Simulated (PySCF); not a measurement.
B₂O₃: geometry relaxation

- system: B₂O₃ (boron oxide (B2O3))
- method: HF/3-21G, RHF (PySCF 2.14.0)

The geometry comes from this level: GFN2-xTB symmetrised.

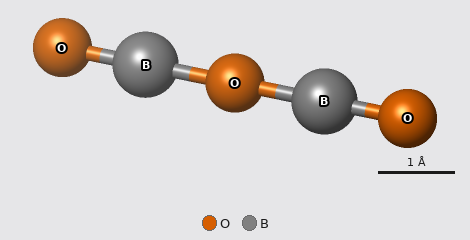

**Figure 1.** The structure as given in the input (ball-and-stick view, seen at a tilt).

The input (run.py):
```python
import numpy
from pyscf import gto, symm
from pyscf.hessian import thermo
from pyscf.geomopt.geometric_solver import kernel as optimise

system = gto.M(
    atom='''
O      0.000000     0.000000    -4.687379
B      0.000000     0.000000    -2.430020
O      0.000000     0.000000     0.000000
B      0.000000     0.000000     2.430020
O      0.000000     0.000000     4.687379
''',
    basis='3-21g',
    unit='bohr',
    max_memory=1860,
    verbose=3,
)

hf = system.RHF()
hf.conv_tol = 1e-10
converged, mol_eq = optimise(hf, maxsteps=80)
print('converged:', converged)
print(mol_eq.tostring())

hf.reset(mol_eq)
system = mol_eq
hf.kernel()
e_tot = hf.e_tot
print(f'total energy: {e_tot:.8f} hartree')
hess = hf.Hessian().kernel()
modes = thermo.harmonic_analysis(system, hess)
print('frequencies (1/cm)', numpy.round(modes['freq_wavenumber'], 1))
symm.geom.TOLERANCE = 1e-3  # for the symmetry number
th = thermo.thermo(hf, modes['freq_au'], 298.15, 101325)
thermo.dump_thermo(system, th)
```

Machine: 1 thread of Arm Neoverse V1, 24 GiB of memory available, shared host.

Run as:
```bash
OMP_NUM_THREADS=1 python run.py
```

What the program printed:
```
#|     Arguments passed to driver run_optimizer():      |#
customengine              <pyscf.geomopt.geometric_solver.PySCFEngine object>
maxiter                   80
----------------------------------------------------------
Custom engine selected.
Bonds will be generated from interatomic distances less than 1.20 times sum of covalent radii
15 internal coordinates being used (instead of 15 Cartesians)
Internal coordinate system (atoms numbered from 1):
Distance 1-2
Distance 2-3
Distance 3-4
Distance 4-5
LinearAngleX 1-2-3
LinearAngleY 1-2-3
LinearAngleX 2-3-4
LinearAngleY 2-3-4
LinearAngleX 3-4-5
LinearAngleY 3-4-5
Translation-X 1-5
Translation-Y 1-5
Translation-Z 1-5
Rotation-A 1-5
Rotation-B 1-5
Rotation-C 1-5
<class 'geometric.internal.Distance'> : 4
<class 'geometric.internal.LinearAngle'> : 6
<class 'geometric.internal.TranslationX'> : 1
<class 'geometric.internal.TranslationY'> : 1
<class 'geometric.internal.TranslationZ'> : 1
<class 'geometric.internal.RotationA'> : 1
<class 'geometric.internal.RotationB'> : 1
<class 'geometric.internal.RotationC'> : 1
> ===== Optimization Info: ====
> Job type: Energy minimization
> Maximum number of optimization cycles: 80
> Initial / maximum trust radius (Angstrom): 0.100 / 0.300
> Convergence Criteria:
> Will converge when all 5 criteria are reached:
>  |Delta-E| < 1.00e-06
>  RMS-Grad  < 3.00e-04
>  Max-Grad  < 4.50e-04
>  RMS-Disp  < 1.20e-03
>  Max-Disp  < 1.80e-03
> === End Optimization Info ===

Geometry optimization cycle 1
Cartesian coordinates (Angstrom)
 Atom        New coordinates             dX        dY        dZ
   O   0.000000   0.000000  -2.480454    0.000000  0.000000  0.000000
   B   0.000000   0.000000  -1.285911    0.000000  0.000000  0.000000
   O   0.000000   0.000000   0.000000    0.000000  0.000000  0.000000
   B   0.000000   0.000000   1.285911    0.000000  0.000000  0.000000
   O   0.000000   0.000000   2.480454    0.000000  0.000000  0.000000
converged SCF energy = -272.62045817989
--------------- RHF_Scanner gradients ---------------
         x                y                z
0 O     0.0000000000    -0.0000000000     0.0302063407
1 B    -0.0000000000    -0.0000000000     0.0081474092
2 O    -0.0000000000     0.0000000000    -0.0000000000
3 B    -0.0000000000    -0.0000000000    -0.0081474092
4 O     0.0000000000     0.0000000000    -0.0302063407
----------------------------------------------
cycle 1: E = -272.62045818  dE = -272.62  norm(grad) = 0.0442448
Step    0 : Gradient = 1.979e-02/3.021e-02 (rms/max) Energy = -272.6204581799
Hessian Eigenvalues: 5.00000e-02 5.00000e-02 5.00000e-02 ... 7.12628e-01 1.07614e+00 1.07614e+00

Geometry optimization cycle 2
Cartesian coordinates (Angstrom)
 Atom        New coordinates             dX        dY        dZ
   O  -0.000000   0.000000  -2.523788   -0.000000  0.000000 -0.043334
   B   0.000000   0.000000  -1.314392    0.000000  0.000000 -0.028480
   O   0.000000  -0.000000   0.000000    0.000000 -0.000000  0.000000
   B   0.000000  -0.000000   1.314392    0.000000 -0.000000  0.028480
   O  -0.000000  -0.000000   2.523788   -0.000000 -0.000000  0.043334
converged SCF energy = -272.623394643867
--------------- RHF_Scanner gradients ---------------
         x                y                z
0 O    -0.0000000000     0.0000000000     0.0008709513
1 B     0.0000000000    -0.0000000000     0.0002853558
2 O    -0.0000000000     0.0000000000     0.0000000000
3 B     0.0000000000    -0.0000000000    -0.0002853558
4 O    -0.0000000000     0.0000000000    -0.0008709513
----------------------------------------------
cycle 2: E = -272.623394644  dE = -0.00293646  norm(grad) = 0.00129614
Step    1 : Displace = 3.280e-02/4.333e-02 (rms/max) Trust = 1.000e-01 (=) Grad = 5.796e-04/8.710e-04 (rms/max) E (change) = -272.6233946439 (-2.936e-03) Quality = 1.008
Hessian Eigenvalues: 5.00000e-02 5.00000e-02 5.00000e-02 ... 7.12628e-01 1.06776e+00 1.07614e+00

Geometry optimization cycle 3
Cartesian coordinates (Angstrom)
 Atom        New coordinates             dX        dY        dZ
   O   0.000000  -0.000000  -2.525115    0.000000 -0.000000 -0.001326
   B  -0.000000  -0.000000  -1.315277   -0.000000 -0.000000 -0.000885
   O  -0.000000   0.000000   0.000000   -0.000000  0.000000  0.000000
   B  -0.000000   0.000000   1.315277   -0.000000  0.000000  0.000885
   O   0.000000   0.000000   2.525115    0.000000  0.000000  0.001326
converged SCF energy = -272.623397481549
--------------- RHF_Scanner gradients ---------------
         x                y                z
0 O     0.0000000000    -0.0000000000     0.0000367473
1 B     0.0000000000     0.0000000000     0.0000520045
2 O    -0.0000000000    -0.0000000000     0.0000000000
3 B    -0.0000000000    -0.0000000000    -0.0000520045
4 O     0.0000000000    -0.0000000000    -0.0000367473
----------------------------------------------
cycle 3: E = -272.623397482  dE = -2.83768e-06  norm(grad) = 9.00536e-05
Step    2 : Displace = 1.008e-03/1.326e-03 (rms/max) Trust = 1.414e-01 (+) Grad = 4.027e-05/5.200e-05 (rms/max) E (change) = -272.6233974815 (-2.838e-06) Quality = 1.067
Hessian Eigenvalues: 5.00000e-02 5.00000e-02 5.00000e-02 ... 7.12628e-01 1.06510e+00 1.07614e+00

Geometry optimization cycle 4
Cartesian coordinates (Angstrom)
 Atom        New coordinates             dX        dY        dZ
   O   0.000000  -0.000000  -2.525208   -0.000000  0.000000 -0.000093
   B   0.000000  -0.000000  -1.315349    0.000000 -0.000000 -0.000073
   O   0.000000  -0.000000   0.000000    0.000000 -0.000000  0.000000
   B  -0.000000   0.000000   1.315349    0.000000 -0.000000  0.000073
   O  -0.000000   0.000000   2.525208   -0.000000  0.000000  0.000093
converged SCF energy = -272.623397495258
--------------- RHF_Scanner gradients ---------------
         x                y                z
0 O    -0.0000000000    -0.0000000000    -0.0000020524
1 B     0.0000000000     0.0000000000     0.0000031788
2 O    -0.0000000000    -0.0000000000    -0.0000000000
3 B     0.0000000000     0.0000000000    -0.0000031788
4 O    -0.0000000000     0.0000000000     0.0000020524
----------------------------------------------
cycle 4: E = -272.623397495  dE = -1.37089e-08  norm(grad) = 5.35112e-06
```

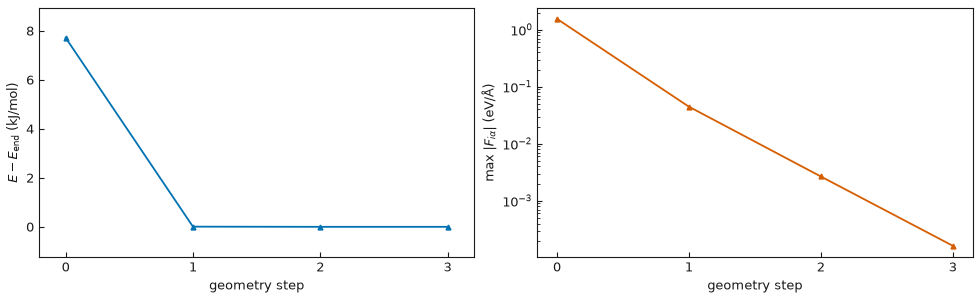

**Figure 2.** Progress of the relaxation, step by step (steps are counted from 0).

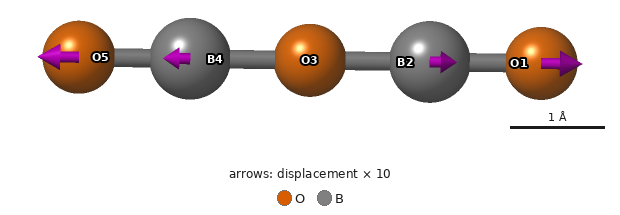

**Figure 3.** The starting structure with the displacements as pink arrows, magnified 10 times (ball-and-stick view, seen at a tilt). The two geometries are laid on each other by the best rigid fit. The largest moves after the best rigid fit, 0.045 Å, are those of O1 and O5. Largest moves by element: O 0.045 Å, B 0.029 Å. Distances before and after: B2–O3 1.286 → 1.315 Å, B4–O5 1.195 → 1.210 Å. After 3 geometry steps the energy has fallen by 7.72 kJ/mol. Largest force component: 1.6 eV/Å at the start, 0.00016 eV/Å at the end. (Atoms are counted from 1 in the order of the input.)

```
Step    3 : Displace = 7.481e-05/9.324e-05 (rms/max) Trust = 2.000e-01 (+) Grad = 2.393e-06/3.179e-06 (rms/max) E (change) = -272.6233974953 (-1.371e-08) Quality = 1.006
Hessian Eigenvalues: 5.00000e-02 5.00000e-02 5.00000e-02 ... 7.12628e-01 1.06510e+00 1.07614e+00
Converged! =D

converged: True
O           0.00000000       -0.00000000       -2.52520781
B           0.00000000       -0.00000000       -1.31534940
O           0.00000000       -0.00000000        0.00000000
B          -0.00000000        0.00000000        1.31534940
O          -0.00000000        0.00000000        2.52520781
converged SCF energy = -272.623397495259
total energy: -272.62339750 hartree
frequencies (1/cm) [  90.    90.   482.7  482.7  554.1  554.1  706.1 1384.  2271.6 2316.2]
temperature 298.1500 [K]
pressure 101325.00 [Pa]
Rotational constants [GHz] inf 2.09313 2.09313
Symmetry number 2
Zero-point energy (ZPE) 0.02035 [Eh]   53421.918 [J/mol]
                           tot       elec      trans        rot        vib
Entropy [J/mol/K]       273.015      0.000    161.663     69.031     42.321
Cv [J/mol/K]             61.320      0.000     12.472      8.314     40.534
Cp [J/mol/K]             69.634      0.000     20.786      8.314     40.534
Internal energy [J/mol]                      3718.434   2478.956  59919.660
Internal energy [Eh]   -272.59821  -272.62340
Enthalpy [J/mol]                             6197.391   2478.956  59919.660
Enthalpy [Eh]          -272.59727
Gibbs free energy [J/mol]                  -42002.526 -18102.579  47301.663
Gibbs free energy [Eh] -272.62827
```

Trajectory as extended XYZ (Å, eV, eV/Å), 4 frames, from step=0 to step=3:
```
5
Properties=species:S:1:pos:R:3:forces:R:3 step=0 energy=-7418.38059
O     0.0000    0.0000   -2.4805    0.0000   0.0000  -1.5533
B     0.0000    0.0000   -1.2859    0.0000   0.0000  -0.4190
O     0.0000    0.0000    0.0000    0.0000   0.0000   0.0000
B     0.0000    0.0000    1.2859    0.0000   0.0000   0.4190
O     0.0000    0.0000    2.4805    0.0000   0.0000   1.5533
5
Properties=species:S:1:pos:R:3:forces:R:3 step=1 energy=-7418.46049
O     0.0000    0.0000   -2.5238    0.0000   0.0000  -0.0448
B     0.0000    0.0000   -1.3144    0.0000   0.0000  -0.0147
O     0.0000    0.0000    0.0000    0.0000   0.0000   0.0000
B     0.0000    0.0000    1.3144    0.0000   0.0000   0.0147
O     0.0000    0.0000    2.5238    0.0000   0.0000   0.0448
5
Properties=species:S:1:pos:R:3:forces:R:3 step=2 energy=-7418.46057
O     0.0000    0.0000   -2.5251    0.0000   0.0000  -0.0019
B     0.0000    0.0000   -1.3153    0.0000   0.0000  -0.0027
O     0.0000    0.0000    0.0000    0.0000   0.0000   0.0000
B     0.0000    0.0000    1.3153    0.0000   0.0000   0.0027
O     0.0000    0.0000    2.5251    0.0000   0.0000   0.0019
5
Properties=species:S:1:pos:R:3:forces:R:3 step=3 energy=-7418.46057
O     0.0000    0.0000   -2.5252    0.0000   0.0000   0.0001
B     0.0000    0.0000   -1.3153    0.0000   0.0000  -0.0002
O     0.0000    0.0000    0.0000    0.0000   0.0000   0.0000
B     0.0000    0.0000    1.3153    0.0000   0.0000   0.0002
O     0.0000    0.0000    2.5252    0.0000   0.0000  -0.0001
```

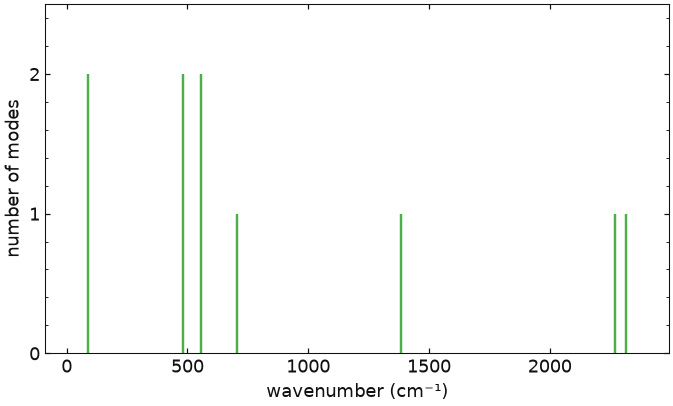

**Figure 4.** Harmonic vibrational wavenumbers from the force constants; neighbouring modes closer than 10 cm⁻¹ are counted in one stick. 10 modes from 90 to 2316 cm⁻¹, none imaginary.

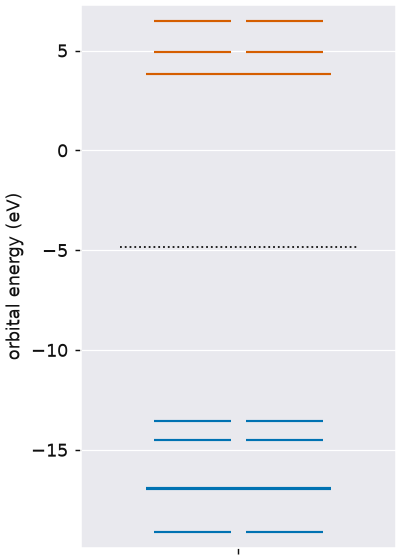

**Figure 5.** Orbital energies near the frontier; the dotted line parts filled from empty levels, and levels within 0.02 eV of each other stand side by side. Highest filled −13.55 eV, lowest empty 3.84 eV, 17.39 eV apart.

Summary:

```json
{"quantity": "outcome", "value": "converged"}
{"quantity": "total energy", "value": "−272.623397 hartree"}
{"quantity": "basis functions", "value": "45"}
{"quantity": "HOMO", "value": "−13.55 eV"}
{"quantity": "LUMO", "value": "3.84 eV"}
{"quantity": "zero-point energy", "value": "0.020347 hartree"}
{"quantity": "dipole moment", "value": "0.00 D"}
{"quantity": "wavenumbers, lowest and highest", "value": "90 and 2316 cm⁻¹"}
{"quantity": "wall time", "value": "5.4 s"}
{"quantity": "peak memory", "value": "0.14 GiB"}
```
